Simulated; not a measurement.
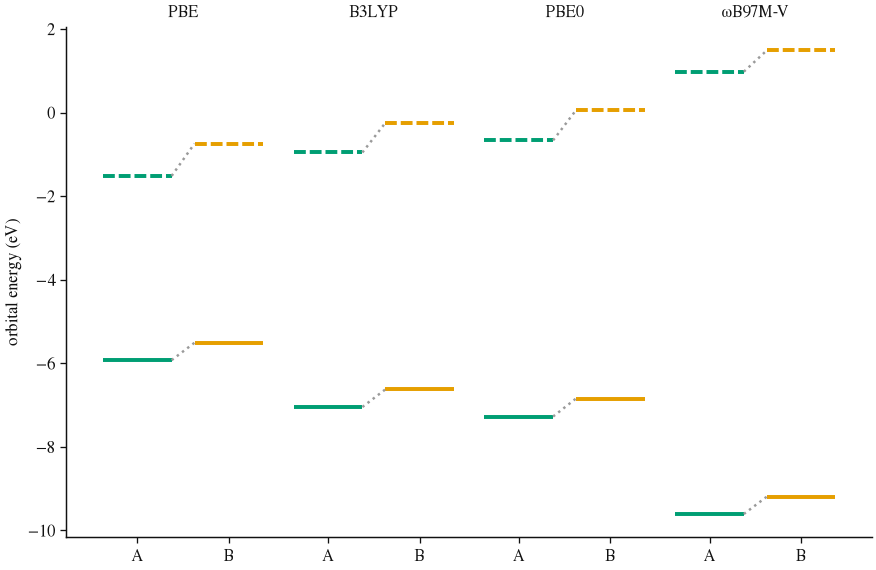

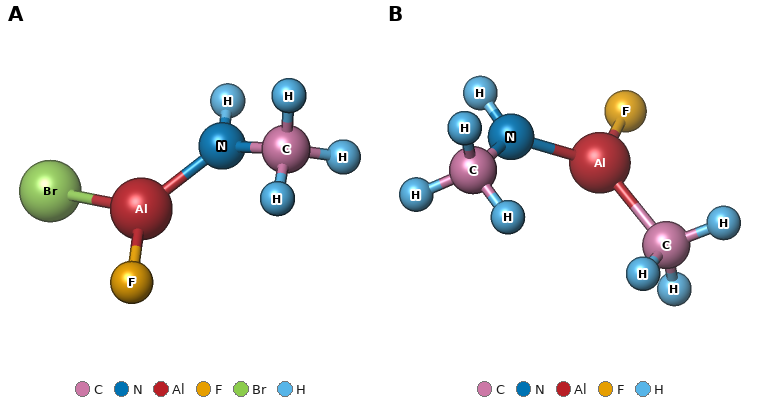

One change: A, CH₄AlBrFN (SMILES C[NH][Al]([F])[Br]), becomes B, C₂H₇AlFN (SMILES C[NH][Al]([CH3])[F]). Br on Al is replaced by CH₃. HOMO (solid) and LUMO (dashed) computed in def2-TZVPP at PBE0-D4/def2-TZVP geometries, both minima by their frequencies, gas phase. Empty levels above zero depend strongly on the basis.

**What does the change do to HOMO and LUMO?**

PBE: the HOMO rises by 0.42 eV, the LUMO rises by 0.77 eV, and the separation goes from 4.41 to 4.77 eV. B3LYP: the HOMO rises by 0.42 eV, the LUMO rises by 0.71 eV, and the separation goes from 6.09 to 6.38 eV. PBE0: the HOMO rises by 0.43 eV, the LUMO rises by 0.72 eV, and the separation goes from 6.61 to 6.90 eV. ωB97M-V: the HOMO rises by 0.41 eV, the LUMO rises by 0.51 eV, and the separation goes from 10.59 to 10.68 eV.

**Do the functionals agree on the effect?**

They agree on the direction for both levels; the HOMO shift lies between 0.41 and 0.43 eV and the LUMO shift between 0.51 and 0.77 eV, while the separations themselves differ by up to 6.2 eV between functionals.

Note: one conformer of each flexible molecule.
